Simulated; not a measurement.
# Y3Be2: the cost of one run

Program: an electronic-structure code. Level of theory: DFT PBE, scalar-relativistic, plane waves, PAW. These are calculated values, not measurements.

2 further runs of the same task are left out: 1 that didn't finish, 1 set aside as unsound or not needed.

## 1. The system as given

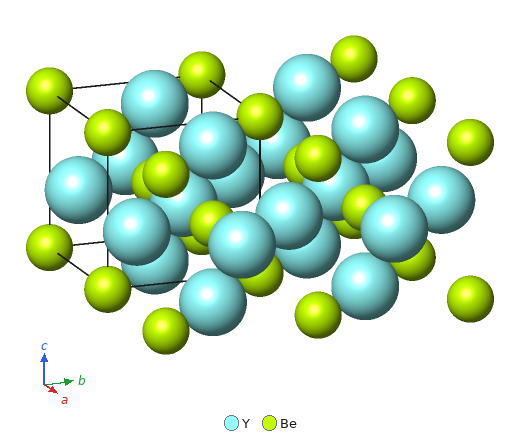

The starting structure, seen slightly off an axis (yttrium teal, beryllium green). 2×2×1 cells are drawn. Atoms on the faces are drawn again on the opposite ones.

Coordinates:

```cif
data_structure
_symmetry_space_group_name_H-M 'P 1'
_symmetry_Int_Tables_number 1
_cell_length_a 4.4152
_cell_length_b 4.4152
_cell_length_c 4.4152
_cell_angle_alpha 90.000
_cell_angle_beta 90.000
_cell_angle_gamma 90.000
_cell_volume 86.07
loop_
_atom_site_label
_atom_site_type_symbol
_atom_site_fract_x
_atom_site_fract_y
_atom_site_fract_z
_atom_site_occupancy
Y1 Y 0.00000 0.50000 0.50000 1
Y2 Y 0.50000 0.00000 0.50000 1
Y3 Y 0.50000 0.50000 0.00000 1
Be1 Be 0.00000 0.00000 0.00000 1
Be2 Be 0.50000 0.50000 0.50000 1
```

A structure generator made this guess: random cell by space group and Wyckoff sites (Pm-3m, No. 221). Its size is a rough estimate.

## 2. A first look at the guess

input.yaml

```yaml
crystal:
  lattice:
    - [4.41521716, 0.0, 0.0]
    - [0.0, 4.41521716, 0.0]
    - [0.0, 0.0, 4.41521716]
  atoms:
    - { symbol: "Y", position: [0.0, 0.5, 0.5] }
    - { symbol: "Y", position: [0.5, 0.0, 0.5] }
    - { symbol: "Y", position: [0.5, 0.5, 0.0] }
    - { symbol: Be, position: [0.0, 0.0, 0.0] }
    - { symbol: Be, position: [0.5, 0.5, 0.5] }
basis:
  ecutwfc: 420
kpoints:
  mp_grid: { grid: [4, 4, 4] }
hamiltonian:
  xc: pbe
scf:
  occupations: { method: gaussian, width: 0.1 }
  lower_state_search: "off"
output:
  forces: true
  stress: true
  eigenvalues: true
```

On the command line:

```sh
dft run input.yaml --threads 1 --pin off --max-ram 2048MiB --backend cpu --events-out ev --progress --plain --runs-dir out
```

What time and memory should one allow on 1 thread of Arm Neoverse V2, shared host?

About 1.1 s, with a peak of 0.3 GiB.
